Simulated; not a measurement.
The Pu⁸⁶⁺ ion; electrons: [He] 2s2 2p4 (high spin). Theory: scalar-relativistic Kohn-Sham, PBE, spin-polarised, spherical densities, point nucleus (computed with the in-house radial solver).

```
Z 94
configuration [He] 2s2 2p4 3s0 3p0
relativity scalar-relativistic
functional pbe,pbe
spin polarised
nucleus point
c 137.035999084
```

Wanted: the number of electrons inside radius r (solid) and the radial density 4πr²ρ (dashed).

The count levels off at 8 electrons. Half of them lie within 0.0399 bohr, 90 % within 0.0779 bohr and 99 % within 0.117 bohr. The radial density has a minimum at 0.0212 bohr, where the count stands at 2.1; this parts the shells that the density resolves.

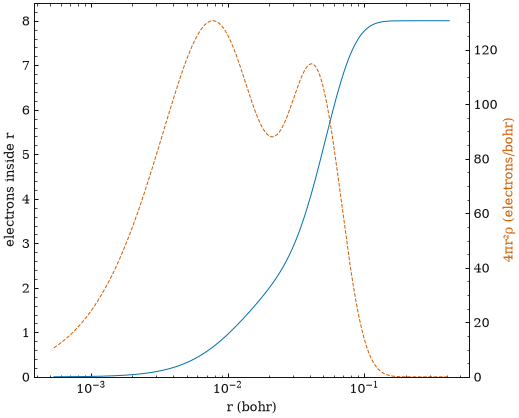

Cost: the run behind this took 0.1 s on one thread (processor not recorded).
